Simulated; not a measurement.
**Run report: WH6O2, molecular dynamics (part 1 of 2)**

System: WH6O2.
Method: RHF/def2-SVP.

One setting was made poor on purpose. It belongs to a series of runs on one base structure; here: dynamics from the last frame of an earlier run. Figures and captions count atoms from 1; the log counts them from 0 in places.

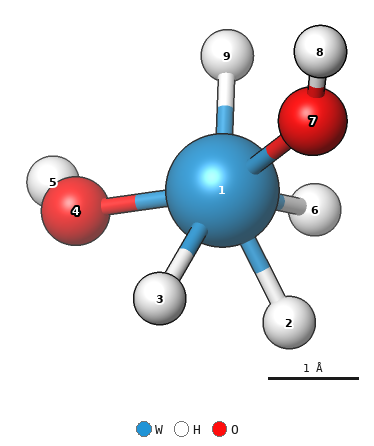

The structure as given in the input (ball-and-stick view, seen at a tilt; atoms are numbered from 1 in the order of the input). Sticks mark near contacts. Bond lengths as drawn: H–O 0.94 to 0.97 Å, H–W 1.66 to 1.77 Å and O–W 1.84 to 1.88 Å.

Input
```yaml
crystal:
  periodic: [false, false, false]
  atoms:
    - { symbol: W, position_ang: [0.017705, 0.014358, 0.153411] }
    - { symbol: H, position_ang: [-0.398805, 0.192145, 1.7483] }
    - { symbol: H, position_ang: [1.394784, 0.466351, 1.16614] }
    - { symbol: O, position_ang: [0.229416, 1.77447, -0.469799] }
    - { symbol: H, position_ang: [-0.374018, 2.286856, -1.030719] }
    - { symbol: H, position_ang: [-1.676731, 0.103551, 0.491376] }
    - { symbol: O, position_ang: [0.481766, -1.766259, 0.123735] }
    - { symbol: H, position_ang: [0.808918, -2.452159, -0.432956] }
    - { symbol: H, position_ang: [-0.880112, -0.191925, -1.349959] }
basis:
  gaussian: { orbitals: def2-SVP }
hamiltonian:
  xc: hf
md:
  timestep: 3.0
  n_steps: 40
  ensemble: nvt_nose_hoover
  temperature: 1000.0
  initial_velocities: maxwell_boltzmann
  seed: 708902
  nose_hoover: { tau: 20.0, chain_length: 5 }
```

Hardware: 1 thread of AMD EPYC (Zen 5), 64 GiB of memory available, shared host.

Launched with:
```bash
dft run input.yaml --threads 1 --pin off --max-ram 2048MiB --backend cpu --events-out ev --progress --plain --runs-dir out
```

Output
```
Engine: dft, x86_64-unknown-linux-gnu
Functional definition: HF
  exchange = exact_x
  correlation = 0
967 factors; integrals over basis functions are off by at most 4.6e-4 eV
mean field evaluation 1: about -5966.1386 eV, gradient 4.6e1 eV
mean field evaluation 2: about -5966.3101 eV, gradient 4.6e1 eV
mean field evaluation 4: about -5970.4111 eV, gradient 4.4e0 eV
mean field evaluation 8: about -5970.4816 eV, gradient 3.3e-1 eV
mean field -5970.48228298 eV, -219.4111769614 hartree, gradient 7.8e-6 eV, S^2 0.000000; 0 other end points of the search recorded, 0 dependent functions left out
the calculation of the forces begins
reference -5970.48228298 eV, -219.4111769614 hartree; 18, 18 occupied and 72, 72 virtual orbitals, 967 factors
md step     0: t =     0.00 fs  T =  1000.0 K  F+E_penalty+E_count = -5970.48228298 eV  E_kin = 0.904820 eV  conserved = -5969.57746299 eV  (47 SCF iters)
these checks for a lower state are left out or cut short: starts, cluster_reference, orbital_swaps, neighbouring_geometries, increment
967 factors; integrals over basis functions are off by at most 7.8e-4 eV
mean field evaluation 16: about -5968.3849 eV, gradient 1.9e2 eV
mean field -5969.44259574 eV, -219.3729691599 hartree, gradient 1.1e-5 eV, S^2 0.000000; 0 other end points of the search recorded, 0 dependent functions left out
[... from here on the field's lines of each further geometry are left out, up to the last ...]
md step     1: t =     3.00 fs  T =   539.6 K  F+E_penalty+E_count = -5969.44259574 eV  E_kin = 0.488235 eV  conserved = -5968.95563064 eV  (48 SCF iters)
md step     2: t =     6.00 fs  T = 12160.1 K  F+E_penalty+E_count = -5965.31837308 eV  E_kin = 11.002716 eV  conserved = -5953.68778249 eV  (47 SCF iters)
md step     3: t =     9.00 fs  T = 38211.0 K  F+E_penalty+E_count = -5953.38505942 eV  E_kin = 34.574040 eV  conserved = -5897.87082817 eV  (92 SCF iters)
md step     4: t =    12.00 fs  T = 17394.6 K  F+E_penalty+E_count = -5952.86742976 eV  E_kin = 15.738991 eV  conserved = -5898.15606734 eV  (89 SCF iters)
md step     5: t =    15.00 fs  T = 10747.9 K  F+E_penalty+E_count = -5953.75805151 eV  E_kin = 9.724880 eV  conserved = -5898.27151887 eV  (65 SCF iters)
md step     6: t =    18.00 fs  T =  7695.3 K  F+E_penalty+E_count = -5954.82706041 eV  E_kin = 6.962821 eV  conserved = -5898.26320727 eV  (65 SCF iters)
md step     7: t =    21.00 fs  T =  6343.5 K  F+E_penalty+E_count = -5956.28064938 eV  E_kin = 5.739699 eV  conserved = -5898.26616299 eV  (60 SCF iters)
md step     8: t =    24.00 fs  T =  4629.9 K  F+E_penalty+E_count = -5956.02482447 eV  E_kin = 4.189189 eV  conserved = -5897.67581668 eV  (58 SCF iters)
md step     9: t =    27.00 fs  T =  8720.3 K  F+E_penalty+E_count = -5953.69314822 eV  E_kin = 7.890339 eV  conserved = -5889.31283463 eV  (63 SCF iters)
md step    10: t =    30.00 fs  T =  5000.0 K  F+E_penalty+E_count = -5952.84560277 eV  E_kin = 4.524118 eV  conserved = -5889.25547256 eV  (69 SCF iters)
md step    11: t =    33.00 fs  T =  5591.4 K  F+E_penalty+E_count = -5955.62787337 eV  E_kin = 5.059169 eV  conserved = -5889.75730216 eV  (83 SCF iters)
md step    12: t =    36.00 fs  T = 22831.3 K  F+E_penalty+E_count = -5952.88288447 eV  E_kin = 20.658213 eV  conserved = -5863.73096951 eV  (86 SCF iters)
md step    13: t =    39.00 fs  T = 56449.8 K  F+E_penalty+E_count = -5950.53337082 eV  E_kin = 51.076873 eV  conserved = -5785.12997179 eV  (1041 SCF iters)
md step    14: t =    42.00 fs  T = 21183.0 K  F+E_penalty+E_count = -5950.05061233 eV  E_kin = 19.166760 eV  conserved = -5785.07008510 eV  (226 SCF iters)
md step    15: t =    45.00 fs  T = 11429.7 K  F+E_penalty+E_count = -5949.34119246 eV  E_kin = 10.341856 eV  conserved = -5783.42375470 eV  (180 SCF iters)
md step    16: t =    48.00 fs  T =  8895.1 K  F+E_penalty+E_count = -5945.65332227 eV  E_kin = 8.048500 eV  conserved = -5776.99648325 eV  (150 SCF iters)
md step    17: t =    51.00 fs  T =  4793.1 K  F+E_penalty+E_count = -5945.07515473 eV  E_kin = 4.336926 eV  conserved = -5777.23755026 eV  (220 SCF iters)
md step    18: t =    54.00 fs  T =  3452.2 K  F+E_penalty+E_count = -5945.27174887 eV  E_kin = 3.123581 eV  conserved = -5777.24699398 eV  (279 SCF iters)
md step    19: t =    57.00 fs  T =  3086.6 K  F+E_penalty+E_count = -5945.87943766 eV  E_kin = 2.792831 eV  conserved = -5777.23456638 eV  (155 SCF iters)
md step    20: t =    60.00 fs  T =  3421.6 K  F+E_penalty+E_count = -5947.05764009 eV  E_kin = 3.095946 eV  conserved = -5777.22754980 eV  (134 SCF iters)
md step    21: t =    63.00 fs  T =  3774.4 K  F+E_penalty+E_count = -5948.62411269 eV  E_kin = 3.415134 eV  conserved = -5777.49350420 eV  (134 SCF iters)
md step    22: t =    66.00 fs  T =  1957.3 K  F+E_penalty+E_count = -5946.84121726 eV  E_kin = 1.770991 eV  conserved = -5776.59673478 eV  (185 SCF iters)
md step    23: t =    69.00 fs  T =  3402.0 K  F+E_penalty+E_count = -5948.62452441 eV  E_kin = 3.078186 eV  conserved = -5776.44436108 eV  (146 SCF iters)
md step    24: t =    72.00 fs  T =  2036.2 K  F+E_penalty+E_count = -5948.05282865 eV  E_kin = 1.842422 eV  conserved = -5776.47210011 eV  (160 SCF iters)
md step    25: t =    75.00 fs  T =  1230.7 K  F+E_penalty+E_count = -5947.65341792 eV  E_kin = 1.113587 eV  conserved = -5776.46219934 eV  (152 SCF iters)
md step    26: t =    78.00 fs  T =   848.9 K  F+E_penalty+E_count = -5947.47220462 eV  E_kin = 0.768071 eV  conserved = -5776.45261790 eV  (149 SCF iters)
md step    27: t =    81.00 fs  T =   992.8 K  F+E_penalty+E_count = -5947.72779472 eV  E_kin = 0.898263 eV  conserved = -5776.45642383 eV  (134 SCF iters)
md step    28: t =    84.00 fs  T =  1430.7 K  F+E_penalty+E_count = -5948.30265210 eV  E_kin = 1.294532 eV  conserved = -5776.49421899 eV  (141 SCF iters)
md step    29: t =    87.00 fs  T =  1755.8 K  F+E_penalty+E_count = -5948.78573487 eV  E_kin = 1.588695 eV  conserved = -5776.49019853 eV  (135 SCF iters)
md step    30: t =    90.00 fs  T =   896.8 K  F+E_penalty+E_count = -5948.52614238 eV  E_kin = 0.811439 eV  conserved = -5776.83516127 eV  (125 SCF iters)
md step    31: t =    93.00 fs  T =   771.6 K  F+E_penalty+E_count = -5948.45154009 eV  E_kin = 0.698148 eV  conserved = -5776.77666425 eV  (118 SCF iters)
md step    32: t =    96.00 fs  T =  1230.6 K  F+E_penalty+E_count = -5948.71835994 eV  E_kin = 1.113439 eV  conserved = -5776.52908058 eV  (140 SCF iters)
md step    33: t =    99.00 fs  T =   727.5 K  F+E_penalty+E_count = -5948.30686937 eV  E_kin = 0.658290 eV  conserved = -5776.48003594 eV  (146 SCF iters)
md step    34: t =   102.00 fs  T =   891.7 K  F+E_penalty+E_count = -5948.57556819 eV  E_kin = 0.806870 eV  conserved = -5776.53532384 eV  (178 SCF iters)
md step    35: t =   105.00 fs  T =  1392.4 K  F+E_penalty+E_count = -5949.07105908 eV  E_kin = 1.259872 eV  conserved = -5776.49359045 eV  (143 SCF iters)
md step    36: t =   108.00 fs  T =  1531.7 K  F+E_penalty+E_count = -5949.66483127 eV  E_kin = 1.385955 eV  conserved = -5776.83790596 eV  (126 SCF iters)
md step    37: t =   111.00 fs  T =  1401.3 K  F+E_penalty+E_count = -5948.92398846 eV  E_kin = 1.267922 eV  conserved = -5776.06887571 eV  (127 SCF iters)
md step    38: t =   114.00 fs  T =  2716.8 K  F+E_penalty+E_count = -5949.78267059 eV  E_kin = 2.458232 eV  conserved = -5775.48688800 eV  (159 SCF iters)
md step    39: t =   117.00 fs  T =  4138.9 K  F+E_penalty+E_count = -5947.80686787 eV  E_kin = 3.744959 eV  conserved = -5771.60414080 eV  (201 SCF iters)
the calculation of the forces begins
reference -5945.55043743 eV, -218.4949485368 hartree; 18, 18 occupied and 72, 72 virtual orbitals, 949 factors
949 factors; integrals over basis functions are off by at most 4.8e-4 eV
mean field evaluation 1408: about -5945.1745 eV, gradient 6.5e0 eV
mean field evaluation 1440: about -5931.4114 eV, gradient 7.7e0 eV
mean field evaluation 1472: about -5926.5737 eV, gradient 2.8e1 eV
mean field evaluation 1504: about -5930.4304 eV, gradient 1.9e1 eV
mean field -5945.55043743 eV, -218.4949485368 hartree, gradient 2.0e-5 eV, S^2 0.000000; 3 other end points of the search recorded, 0 dependent functions left out
the calculation of the forces begins
reference -5945.55043743 eV, -218.4949485368 hartree; 18, 18 occupied and 72, 72 virtual orbitals, 949 factors
md step    40: t =   120.00 fs  T = 14582.5 K  F+E_penalty+E_count = -5945.55043743 eV  E_kin = 13.194507 eV  conserved = -5756.43636585 eV  (272 SCF iters)
```

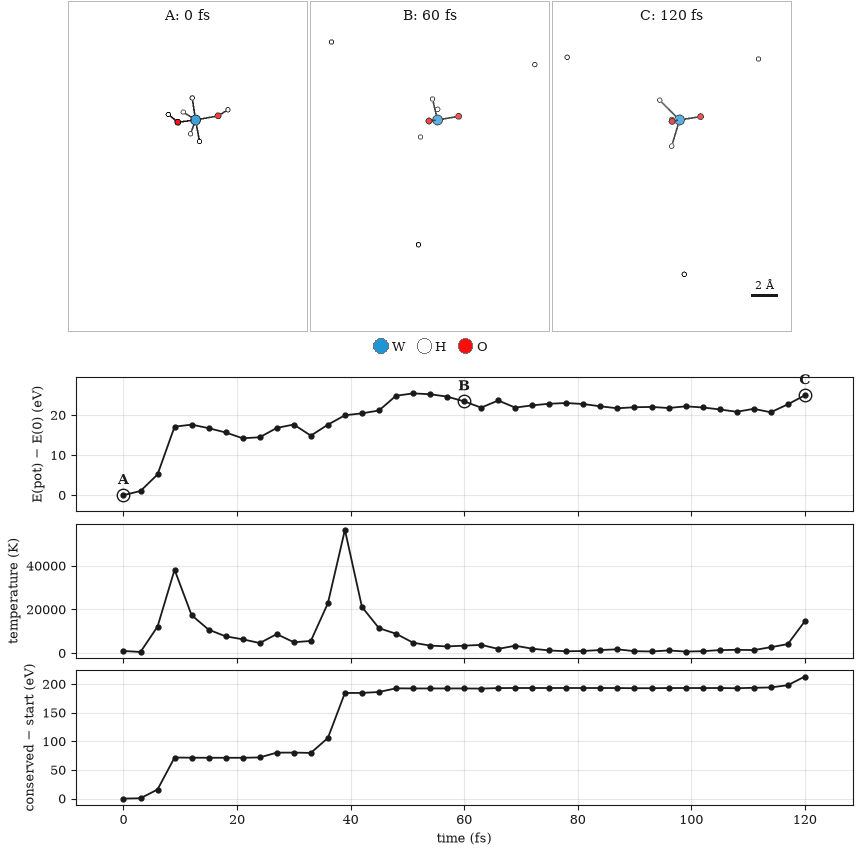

Frames of the molecular dynamics (ball-and-stick, seen at a tilt) above the curves, on which the letters mark them. The trajectory kept here has 41 frames over 120 fs. The temperature starts at 1000 K, ranges from 540 to 56450 K and averages 2435 K over the second half. The potential energy ends 24.932 eV above its first value. The conserved quantity stays within 210 eV. After an unweighted best fit of the last frame on the first, the root-mean-square displacement is 5.96 Å, and H3 has moved furthest (13.82 Å).

```
Total energy: -5945.55043743 eV, -218.4949485368 hartree
Atom 0 at    -0.081970    -0.036692     0.170307 Å, force    -4.511374     2.947455     1.470521 eV/Å
Atom 1 at    -2.504028    -1.302883     1.459816 Å, force     0.511122     0.280554    -0.288287 eV/Å
Atom 2 at    11.385918    11.326138     5.156377 Å, force    -0.012733    -0.004784    -0.009530 eV/Å
Atom 3 at     0.618099     1.327073    -0.554213 Å, force     0.183823    -2.111734     0.838724 eV/Å
Atom 4 at    -4.702822     6.580008    -7.088184 Å, force     0.013364     0.000420     0.011667 eV/Å
Atom 5 at    -0.581601     0.707927     2.331577 Å, force     0.906557    -1.228343    -3.137859 eV/Å
Atom 6 at     0.858056    -1.423428     0.224785 Å, force     0.126439     0.799075    -0.642812 eV/Å
Atom 7 at     3.292546    -6.029244    -3.540627 Å, force    -0.051552     0.052867     0.047267 eV/Å
Atom 8 at    -1.978838     0.093086    -1.072275 Å, force     2.834354    -0.735510     1.710309 eV/Å
Dipole moment:     0.483198     0.174867    -0.472233 e Å
```

Trajectory as extended XYZ (Å, eV, eV/Å), 22 of the 41 frames kept, from step=0 to step=40
```
9
Properties=species:S:1:pos:R:3:forces:R:3 step=0 time_fs=0.0 energy=-5970.48228 temperature=1000.0
W     0.0177    0.0144    0.1534   -0.4664   0.3584   0.3319
H    -0.3988    0.1921    1.7483   -0.1317   0.2022   0.2739
H     1.3948    0.4664    1.1661   -0.0638  -0.0901  -0.1284
O     0.2294    1.7745   -0.4698   -1.0273   0.3771  -0.4244
H    -0.3740    2.2869   -1.0307    0.9576  -0.8385   0.5292
H    -1.6767    0.1036    0.4914    0.8756  -0.2250  -0.1389
O     0.4818   -1.7663    0.1237   -0.0912   0.4566  -0.3499
H     0.8089   -2.4522   -0.4330    0.0393  -0.3144   0.0455
H    -0.8801   -0.1919   -1.3500   -0.0921   0.0737  -0.1390
9
Properties=species:S:1:pos:R:3:forces:R:3 step=2 time_fs=6.0 energy=-5965.31837 temperature=12160.1
W     0.0180    0.0175    0.1489   -1.1513  -1.3697   3.7441
H    -0.5263   -0.0773    1.9309    1.0392   0.7707  -2.1492
H     1.3335    0.5134    1.1824    0.3766  -0.1262  -0.1464
O     0.2228    1.7534   -0.4639   17.4465 -16.1064  21.3632
H    -0.1721    2.1216   -0.9378  -17.6042  16.7040 -21.7153
H    -1.5381    0.1588    0.6690   -0.5445  -0.3403  -0.3165
O     0.4837   -1.7707    0.1298  -10.6398  17.5500  13.1243
H     0.8129   -2.2885   -0.3023   10.6655 -17.3365 -13.8203
H    -1.0157   -0.1953   -1.3139    0.4119   0.2544  -0.0839
9
Properties=species:S:1:pos:R:3:forces:R:3 step=4 time_fs=12.0 energy=-5952.86743 temperature=17394.6
W     0.0166    0.0170    0.1499   -4.5024  -5.4960  -0.4726
H    -0.4092   -0.0656    1.6575   -0.7788   1.0446   2.9162
H     1.3518    0.5684    1.2350   -1.1542   0.8820   0.7961
O     0.3636    1.6229   -0.2961    3.8035   4.9210  -2.2064
H    -2.2048    4.0737   -3.6199    0.0397  -0.0757   0.0192
H    -1.6730    0.1115    0.7443    1.1779  -0.3987  -0.5545
O     0.4090   -1.6358    0.2255    2.3916  -1.5559  -1.6229
H     2.1212   -4.2934   -1.8833   -0.0403   0.0760  -0.0128
H    -1.0900   -0.1279   -1.2766   -0.9370   0.6027   1.1378
9
Properties=species:S:1:pos:R:3:forces:R:3 step=6 time_fs=18.0 energy=-5954.82706 temperature=7695.3
W     0.0095    0.0101    0.1511   -2.6352   0.7167   1.0294
H    -0.4398    0.2055    1.9347    0.8680   0.5329  -1.3052
H     1.0586    0.8021    1.4600   -2.3264   0.0768   0.3092
O     0.4950    1.6268   -0.2432    2.9946   1.9759  -1.0352
H    -3.2340    5.0534   -4.9852    0.0240  -0.0415   0.0092
H    -1.5322   -0.0061    0.6861   -1.3196   0.2112   0.9216
O     0.4104   -1.5948    0.2487    2.6271  -3.5721  -1.0192
H     2.7671   -5.2867   -2.6856   -0.0255   0.0438  -0.0078
H    -1.3327    0.0440   -0.9682   -0.2071   0.0562   1.0979
```

Timing: the run behind this (9 atoms in its input) took 45 s of wall time on one thread of AMD EPYC 9R45 (Zen 5). The machine was shared, and the program was a development build.
